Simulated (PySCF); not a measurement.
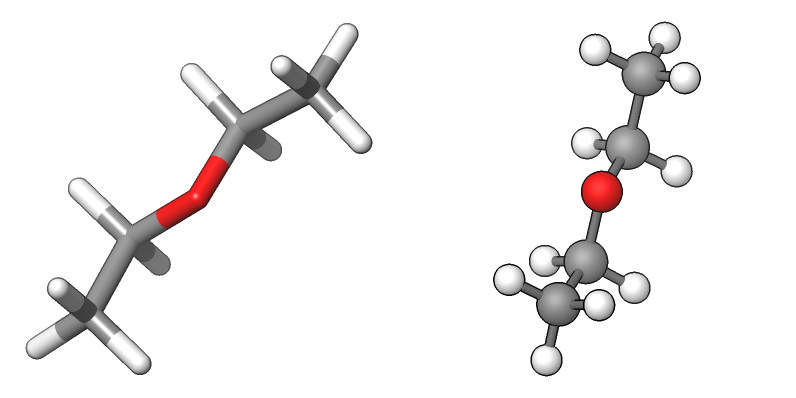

Two views of one molecule. Colours: carbon grey, oxygen red, hydrogen white.

**Give the formula.**

C4H10O, 15 atoms: 4 carbon, 10 hydrogen and 1 oxygen.

**Write the SMILES.**

CCOCC

**Count the bonded pairs by element.**

10 C–H, 2 C–C, 2 C–O.

**Describe its rings.**

It has no ring.

More results for the same structure follow; atom numbers are the same in all pictures, views and colours differ. The computed structure is the end point of a PBE0-D3(BJ)/def2-SVP optimisation. No frequency run is at hand to confirm it as a minimum.

Electronic properties

No frequency run is at hand to confirm it as a minimum. Method: PBE0/6-31G*, gas phase (PySCF 2.14.0).

**What is the HOMO–LUMO gap?**

9.91 eV.

**Estimate the dipole moment.**

0.98 D.

**What is the HOMO energy (Kohn–Sham orbital)?**

−7.03 eV.

NMR shielding

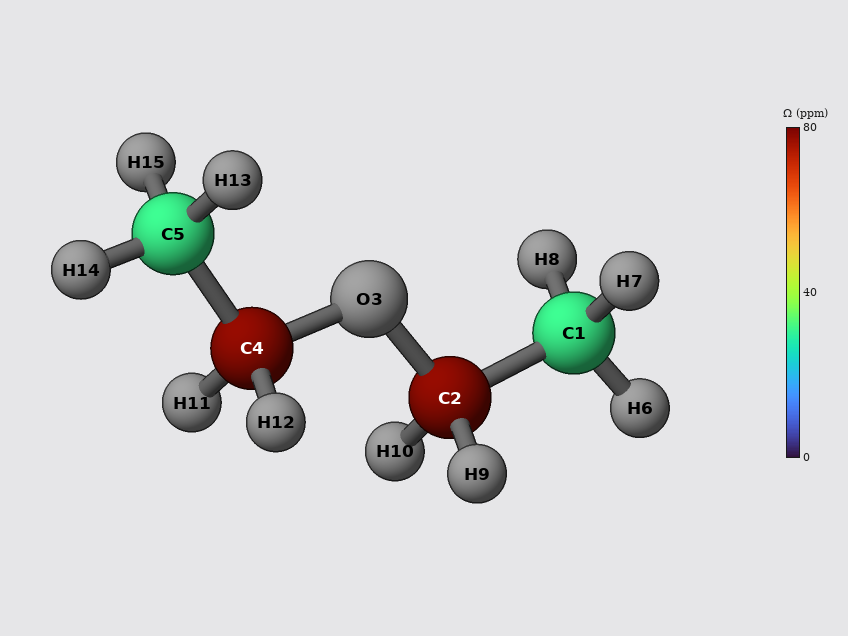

The C atoms are coloured by the span of their shielding tensor. No frequency run is at hand to confirm it as a minimum. Method: GIAO PBE0/6-31G NMR shielding, non-relativistic, gas phase (PySCF 2.14.0). Principal shieldings σ11 ≤ σ22 ≤ σ33, span Ω = σ33 − σ11, skew κ = 3(σiso − σ22)/Ω.

**Which C atom has the most anisotropic shielding?**

C2, C4, with a span of 78 ppm.

Give the shielding tensors of the C atoms.

| atom | σ11 | σ22 | σ33 | σiso | Ω | κ |
| --- | --- | --- | --- | --- | --- | --- |
| C1, C5 | 166.9 | 181.4 | 198.1 | 182.2 | 31.2 | 0.07 |
| C2, C4 | 105.5 | 115.9 | 183.1 | 134.9 | 77.6 | 0.73 |

Shieldings and span in ppm.

Charges

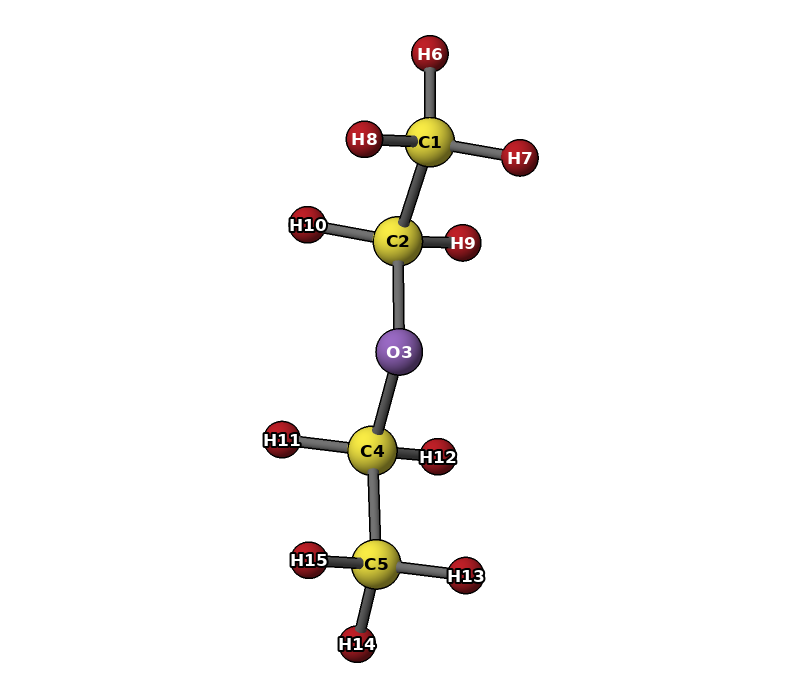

The questions are on IAO charges. No frequency run is at hand to confirm it as a minimum. Method: PBE0/6-311+G(2d,p), gas phase (PySCF 2.14.0).

Give the IAO charges atom by atom.

```csv
atom,value (e)
C1,−0.43
C2,−0.04
O3,−0.40
C4,−0.04
C5,−0.43
H6,0.14
H7,0.15
H8,0.15
H9,0.11
H10,0.11
H11,0.11
H12,0.11
H13,0.15
H14,0.14
H15,0.15
```

Wall-clock times with 15 atoms in the input: PBE0/6-31G NMR shielding, 6.5 s; PBE0/6-31G* NMR shielding, 8.7 s; PBE0/6-311+G(2d,p) NMR shielding, 23 s; PBE0-D3(BJ)/def2-SVP geometry optimisation, 43 s. They ran on one thread of Intel Xeon Platinum 8259CL. Each time covers all that its run computed. The hosts were shared, so the times are rough.
